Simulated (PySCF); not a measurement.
# C4H8OSi: the cost of one run

The runs use PySCF 2.14.0, with density-fitted response routines of our own; the level of theory stands in each step. All values are computed, except where a source is named. Atoms are numbered from 0 throughout.

**1. Starting geometry**

14 atoms, charge 0, multiplicity 1; geometry from: GFN2-xTB. The atoms were then displaced at random by about 0.01 Å, so the start is not that level's minimum.

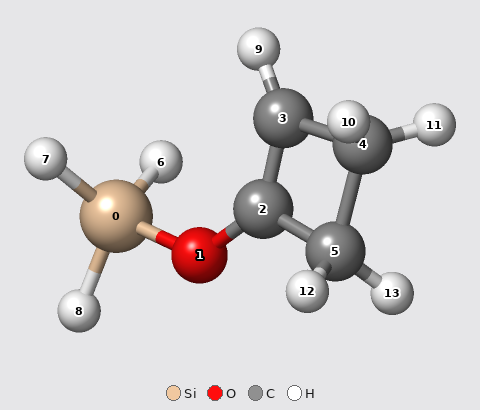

As it starts; silicon light orange, oxygen red, carbon grey, hydrogen white, atoms numbered.

**2. Geometry optimisation at PBE0-D3(BJ)/def2-SVP**

What the job is given:

```
{"job": {"xc": "PBE0", "basis": "def2-SVP", "d3": "d3bj", "grid": 1, "shake": 0.01, "kind": "geom"}, "charge": 0, "multiplicity": 1}
Si     2.635220     0.021180     0.553980
O      1.145550     0.733660     0.359800
C     -0.100440     0.225680     0.288090
C     -0.598900    -0.980930     0.345160
C     -2.035850    -0.455100     0.172940
C     -1.389640     0.964840     0.120920
H      2.903150    -0.878770    -0.550630
H      2.696160    -0.676860     1.811950
H      3.434910     1.251600     0.544360
H     -0.253090    -1.982120     0.474410
H     -2.703660    -0.610030     1.042440
H     -2.536800    -0.751190    -0.723090
H     -1.683850     1.638310     0.929420
H     -1.519910     1.484660    -0.817460
```

On the command line:

```bash
$ OMP_NUM_THREADS=1 python probes_run.py task.json out
```

This one command runs all jobs of the session in turn.

Q: Estimate the wall time and peak memory of this first job on 1 thread of Arm Neoverse V1, shared host.

About 64 s, with a peak of 0.49 GiB.
